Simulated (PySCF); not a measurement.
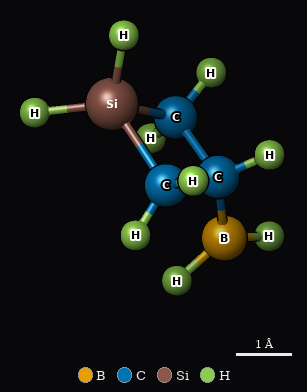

This is the input geometry for a relaxation of C3H9BSi. A ball-and-stick model, seen from a free direction.

The start comes from GFN2-xTB. Its atoms were then displaced at random by about 0.01 Å.

The calculation used PySCF 2.14.0, density-fitted response routines, PBE0-D3(BJ)/def2-SVP geometry optimisation, gas phase.

```xyz
14

B     1.7800   -0.6272   -0.5561
C     0.4107   -0.6872    0.2142
C     0.3044    0.7910    0.7389
Si   -1.4570    0.9086    0.1560
C    -0.9303   -0.7755   -0.5595
H     2.7666   -0.7446    0.0094
H     1.7825   -0.2942   -1.6892
H     0.4157   -1.3584    1.0622
H     0.9972    1.4710    0.2347
H     0.5484    0.8808    1.8168
H    -2.4813    0.8496    1.2539
H    -1.8020    1.9891   -0.7667
H    -0.8130   -0.7714   -1.6374
H    -1.5291   -1.6467   -0.2847
```

### What does the optimiser find from here?

H7 moves most after the best rigid fit: 0.31 Å. Largest moves by element: H 0.31 Å, B 0.25 Å, C 0.15 Å, Si 0.10 Å. Among the contacts that change: B1–C3 2.422 → 2.028 Å, B1–H6 1.143 → 1.210 Å, B1–C2 1.572 → 1.531 Å, C3–Si4 1.859 → 1.900 Å. Bond angles that change, for instance: B1–C2–C3 100.8° → 80.4°, C2–C3–Si4 91.1° → 85.4°, B1–C2–H8 113.8° → 117.7°. The energy falls by 6.35 kcal/mol in 7 geometry steps. Cost: 35 s on 1 thread of Arm Neoverse V2, on a shared host.

The structure at the end:

```xyz
14

B     1.6675   -0.4403   -0.4265
C     0.3224   -0.8105    0.2040
C     0.4274    0.7221    0.6796
Si   -1.3838    0.8584    0.1220
C    -1.0041   -0.8420   -0.5945
H     2.6866   -0.5445    0.2169
H     1.7046   -0.0170   -1.5622
H     0.3350   -1.4643    1.0837
H     1.0952    1.3406    0.0323
H     0.7325    0.8769    1.7210
H    -2.3148    0.8385    1.2909
H    -1.7472    2.0002   -0.7741
H    -0.8464   -0.8723   -1.6827
H    -1.6822   -1.6609   -0.3182
```

After the run, drawn alike:

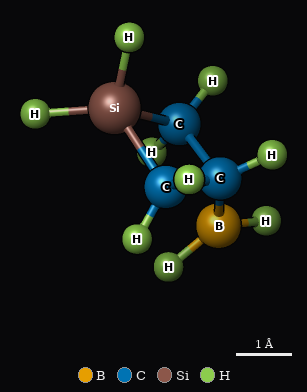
